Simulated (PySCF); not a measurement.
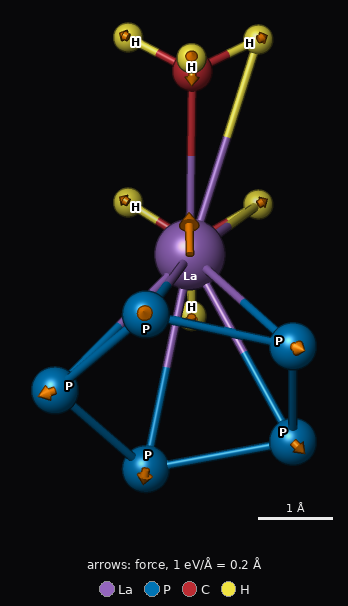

Starting geometry of C$_{2}$H$_{6}$LaP$_{5}$ with the computed forces as orange arrows. A ball-and-stick model, seen from a free direction.

All numbers below come from PySCF 2.14.0, RKS BP86, La lcecp-1-SVP with ECP46, P def2-SVP, C def2-SVP, H def2-SVP; non-relativistic Hamiltonian with scalar-relativistic core potentials; density fitting. Settings: symmetry kept (Cs).

> Is this structure relaxed? If not, where do the atoms go?

It isn't relaxed: the largest force vector, on the La atom, is 3.74 eV/Å. The final displacements have little in common with the starting forces (cosine between the two patterns 0.05). The La atom moves most after the best rigid fit: 0.98 Å. Largest moves by element: La 0.98 Å, P 0.81 Å, H 0.54 Å, C 0.25 Å. Some distances before and after: La–P 3.000 → 3.295 Å, La–P 3.000 → 3.258 Å, H–La 3.085 → 2.889 Å, La–P 3.000 → 3.159 Å. Among the angles between lasting bonds that change: La–C–H 109.5° → 123.4°, La–C–H 109.5° → 99.1°, La–P–P 69.4° → 72.9°. After 40 geometry steps the energy has fallen by 92.0 kJ/mol. Largest force component: 3.7 eV/Å at the start, 0.011 eV/Å at the end. The forces were under the threshold at step 36 (counted from 0), but the run went on from there.

Time and hardware: the PySCF run behind this (14 atoms in its input) took 5.5 min of wall time on 4 threads of AMD EPYC 9R45 (Zen 5). The host was shared, so the time is rough.
